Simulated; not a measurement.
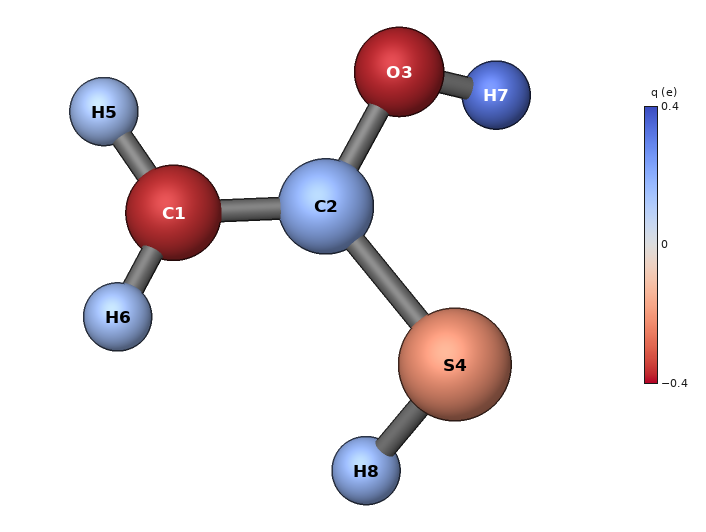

Atoms are coloured by their Mulliken charges. The geometry was computed by an optimisation with PBE0-D4/def2-TZVP. No frequency run is at hand to confirm it as a minimum. Level of theory: RKS PBE0-D4/def2-TZVP.

Which atom carries the highest charge (most positive or least negative)?

Answer. H7 (0.32 e).

And the lowest?

Answer. O3 (−0.37 e).

List the Mulliken charges.

| atom | value (e) |
| --- | --- |
| C1 | −0.36 |
| C2 | 0.18 |
| O3 | −0.37 |
| S4 | −0.21 |
| H5 | 0.14 |
| H6 | 0.15 |
| H7 | 0.32 |
| H8 | 0.17 |

Mulliken values depend strongly on the basis set and can even reverse the polarity of a bond.

Run time: the PBE0-D4/def2-TZVP run behind this (8 atoms in its input) needed 43 s of wall time on 2 threads of Arm Neoverse V2. The host was shared with other jobs. The program was a development build.
